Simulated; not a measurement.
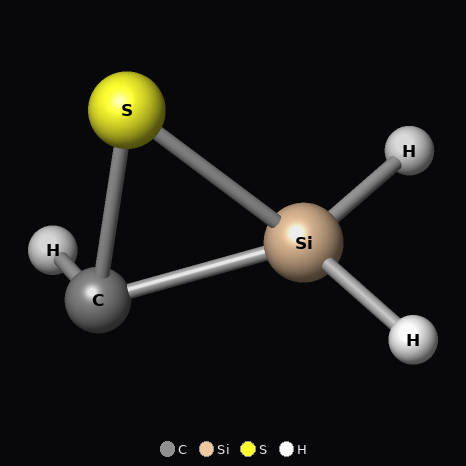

State: charge −1, singlet. The geometry was computed by an optimisation with PBE0-D4/def2-TZVPD. No frequency run is at hand to confirm it as a minimum. Method: RHF-CCSD(T), frozen core/def2-TZVPPD.

What is the T1 diagnostic?

Answer. 0.017.

The CCSD(T)/def2-TZVPPD run behind this (6 atoms in its input) took 39 s (wall time) on 2 threads of Arm Neoverse V1. The host was shared, so the time is rough. The program was a development build.
